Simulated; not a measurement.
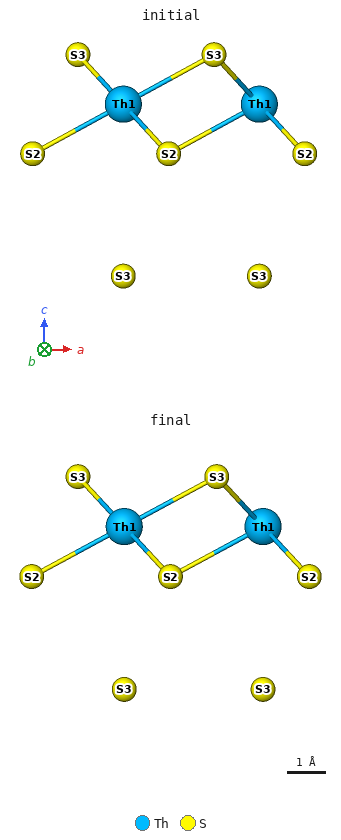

The structure of a crystal of ThS2 (built on the CdCl2 type) before (top) and after (bottom) a relaxation, at one scale.

The picture is a ball-and-stick view of the atoms within 4.2 Å of the atom that moves most (axes of the conventional cell (3 times the calculation's cell)), seen along the b axis. Lengths and directions refer to the drawn axes.

Case: volume 28.989 Å^3/atom.

All numbers below come from an electronic-structure code, DFT PBEsol, scalar-relativistic, plane waves, PAW.

The input:
```yaml
crystal:
  lattice:
    - [2.0724975371, 1.196557011, 5.8449380574]
    - [-2.0724975371, 1.196557011, 5.8449380574]
    - [0.0, -2.3931140219, 5.8449380574]
  atoms:
    - { symbol: Th, position: [0.0, 0.0, 0.0] }
    - { symbol: S, position: [0.2587461697, 0.2587461697, 0.2587461697] }
    - { symbol: S, position: [0.7412538303, 0.7412538303, 0.7412538303] }
basis:
  ecutwfc: 420
  ecutrho_ratio: 4
kpoints:
  mp_grid: { grid: [6, 6, 6] }
hamiltonian:
  xc: pbesol
scf:
  occupations: { method: gaussian, width: 0.05 }
output:
  forces: true
  stress: true
  eigenvalues: true
relax:
  f_tol: 0.04
  max_steps: 40
  cell: { stress_tol: 0.4, fix: [volume] }
```

**Summarise the run.**

Over 2 accepted moves (4 points after the start) the energy falls by 20.3 meV per atom. The largest force component goes from 0.47 to 0.026 eV/Å. Pressure: 3.62 GPa at the start and −0.48 GPa at the end. The line search rejected the trial step at point 1 of the run, counted from 0. At 1 point the geometry stayed and the basis and grid were re-selected for the new cell (energy shift of less than 0.05 meV per atom at most each time). The largest moves relative to the cell, 0.062 Å, are those of S2 and S3. S2 goes along −c. Th stays in place. The drawn cell changes at constant volume: a = b 4.145 → 4.229 Å (+2.0 %), c 17.535 → 16.846 Å (−3.9 %). Among the contacts that change: Th1–S2 2.727 → 2.775 Å. The space group stays R-3m (No. 166). The run took about 22 core-seconds on a shared host.
